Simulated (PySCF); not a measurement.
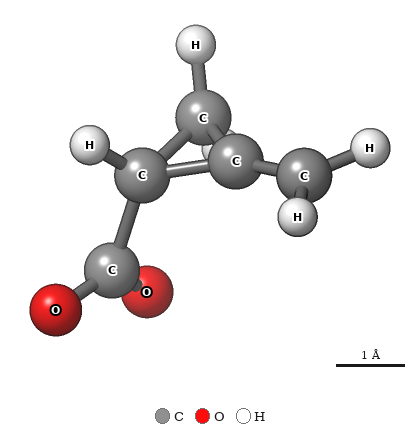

The structure (ball-and-stick view, seen at a tilt).

**Run report: C₅H₅O₂ (charge −1), NMR shielding calculation**

- system: C₅H₅O₂, charge −1
- method: GIAO PBE0/pcSseg-1 NMR shielding, non-relativistic, gas phase (PySCF 2.14.0)

The geometry comes from this level: GFN2-xTB. Figures and captions count atoms from 1; the log counts them from 0 in places.

The input
```
{"job": {"kind": "nmr", "xc": "PBE0", "basis": "pcSseg-1"}, "charge": -1, "multiplicity": 1}
C     -1.503894    -1.022599     0.809372
C     -0.708256    -0.131967     0.259846
C     -0.166605     1.228040     0.315535
C      0.241925     0.245007    -0.764320
C      1.722603    -0.334896    -0.705537
O      2.027189    -1.027630    -1.680280
O      2.379544    -0.010444     0.285802
H     -1.617085    -2.013554     0.395889
H     -2.069005    -0.808778     1.706961
H     -0.810894     2.072244     0.088356
H      0.606097     1.434034     1.047734
H     -0.100420     0.369858    -1.785386
```

The first line tells a small driver script what to run in PySCF; the rest is the geometry in Å.

Launched with:
```bash
OMP_NUM_THREADS=1 python <driver script> task.json out
```

What the program printed
```
coarse grid: 10704 points
cycle   1  E = -343.2685303125  dE =  1.268e+00  |g| = 1.074e+00  |ddm| = 3.286e+00
cycle   2  E = -342.9052549555  dE =  3.633e-01  |g| = 1.759e+00  |ddm| = 3.443e+00
cycle   3  E = -343.4858364998  dE = -5.806e-01  |g| = 1.782e-01  |ddm| = 2.628e+00
cycle   4  E = -343.4929522684  dE = -7.116e-03  |g| = 6.926e-02  |ddm| = 2.706e-01
cycle   5  E = -343.4939897339  dE = -1.037e-03  |g| = 2.887e-02  |ddm| = 8.204e-02
cycle   6  E = -343.4941800016  dE = -1.903e-04  |g| = 6.175e-03  |ddm| = 2.477e-02
cycle   7  E = -343.4941893093  dE = -9.308e-06  |g| = 1.476e-03  |ddm| = 6.777e-03
final grid: 105320 points
cycle   8  E = -343.5568852056  dE = -1.298e-05  |g| = 1.175e-02  |ddm| = 2.983e-02
cycle   9  E = -343.5568471321  dE =  3.807e-05  |g| = 1.845e-02  |ddm| = 2.855e-02
cycle  10  E = -343.5569119647  dE = -6.483e-05  |g| = 1.583e-03  |ddm| = 1.817e-02
cycle  11  E = -343.5569125030  dE = -5.383e-07  |g| = 3.203e-04  |ddm| = 1.453e-03
cycle  12  E = -343.5569125171  dE = -1.411e-08  |g| = 1.843e-04  |ddm| = 3.927e-04
cycle  13  E = -343.5569125234  dE = -6.294e-09  |g| = 4.948e-05  |ddm| = 1.955e-04
cycle  14  E = -343.5569125239  dE = -5.256e-10  |g| = 1.226e-05  |ddm| = 5.827e-05
```

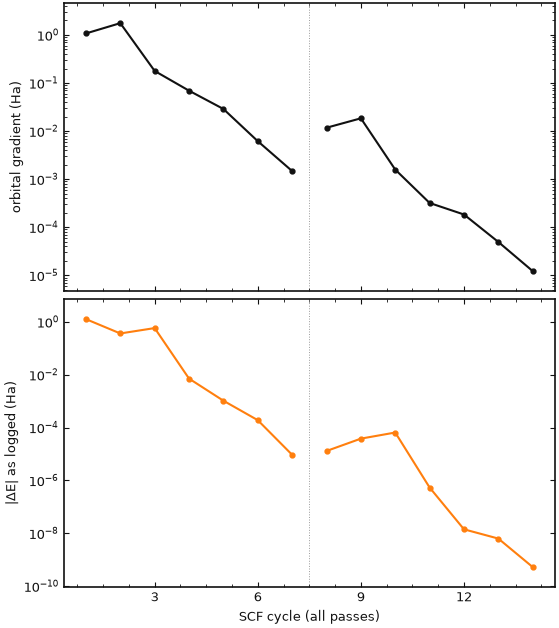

Convergence of the self-consistent field: orbital gradient and size of the energy change against the SCF cycle. The dotted line marks the change from a coarse to the final integration grid. The first 7 cycles use a coarse grid, the final grid takes over at cycle 8, and the field converges after 14 cycles in all.

```
converged SCF energy = -343.5569125239

GIAO shielding tensors (ppm)
atom      isotropic    diamagn.    paramagn.     s11        s22        s33       span
  0 C       93.897     256.714    -162.817      3.187    115.929    162.575    159.387
  1 C       36.503     260.597    -224.094    -65.846    -20.980    196.334    262.181
  2 C      176.782     254.114     -77.332    153.629    159.713    217.004     63.375
  3 C      155.618     251.321     -95.703    124.853    132.489    209.513     84.660
  4 C       22.211     241.103    -218.892    -70.497     55.877     81.253    151.750
  5 O       -4.549     404.760    -409.310   -209.576    -20.078    216.007    425.583
  6 O       33.818     406.760    -372.942   -174.898     -2.603    278.955    453.853
  7 H       26.795      32.087      -5.292     24.311     25.018     31.055      6.745
  8 H       26.960      30.937      -3.978     24.574     25.084     31.221      6.648
  9 H       31.338      31.693      -0.355     26.277     27.675     40.063     13.786
 10 H       30.355      31.295      -0.940     25.551     27.537     37.976     12.425
 11 H       29.756      32.960      -3.204     24.901     28.240     36.128     11.227
```

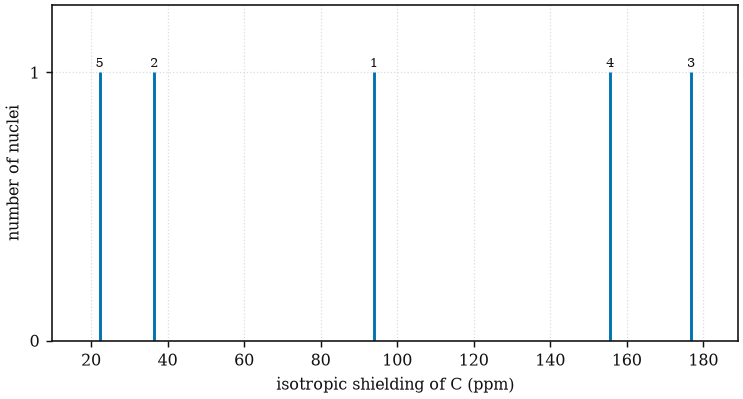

Isotropic shieldings of the carbon nuclei in this fixed geometry, labelled by atom number; shielding grows to the right, so chemical shift grows to the left. The least shielded is C5 (22.2 ppm), the most shielded C3 (176.8 ppm).

Summary

| quantity | value |
| --- | --- |
| outcome | converged |
| total energy | −343.556913 hartree |
| HOMO | −1.33 eV |
| LUMO | 4.16 eV |
| isotropic shielding, C | 22.2 to 176.8 ppm |
| isotropic shielding, O | −4.5 to 33.8 ppm |
| isotropic shielding, H | 26.8 to 31.3 ppm |
| hardware | 1 CPU thread, shared host |
| wall time | 12 s |
| peak memory | 0.69 GiB |

Hardware used: one thread of Arm Neoverse V2. The machine was shared with other jobs.
